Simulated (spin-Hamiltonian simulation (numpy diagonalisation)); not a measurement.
# Tl²⁺: spin levels against field

Levels of a spin Hamiltonian for Tl²⁺ (an ion with a single 6s electron) with the field along z. Spin S = 1/2; g = 2.0035, 2.0095 and 2.0043 along x, y and z; A(²⁰⁵Tl) = 114100, 113600 and 114300 MHz along x, y and z.

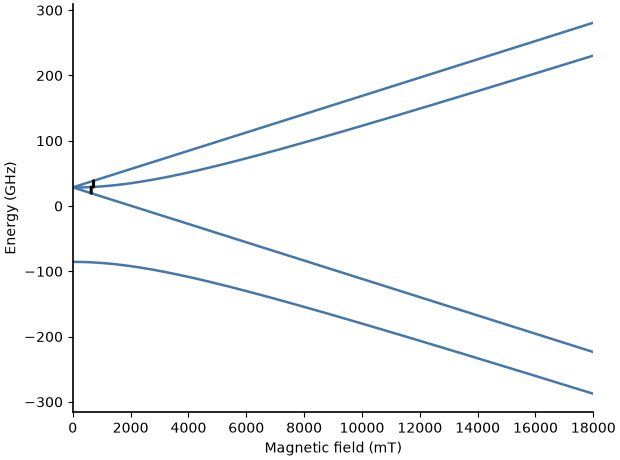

The diagram has 4 levels: 2S + 1 = 2 for the electron spin times 2I + 1 = 2 for the ²⁰⁵Tl nucleus. At zero field they fall into four groups between 0 and 114000 MHz above the lowest. The splitting comes from the hyperfine coupling alone. Short strokes mark the allowed transitions at 9.4 GHz: 636.9 mT and 717.8 mT. Towards strong fields the slopes approach ±g μ_B/2h = ±14.0 GHz/T. Within each bundle neighbouring levels end up about |A|/2 = 57200 MHz apart, with A the hyperfine coupling along z.

Unless a measurement is named, the values are calculated.
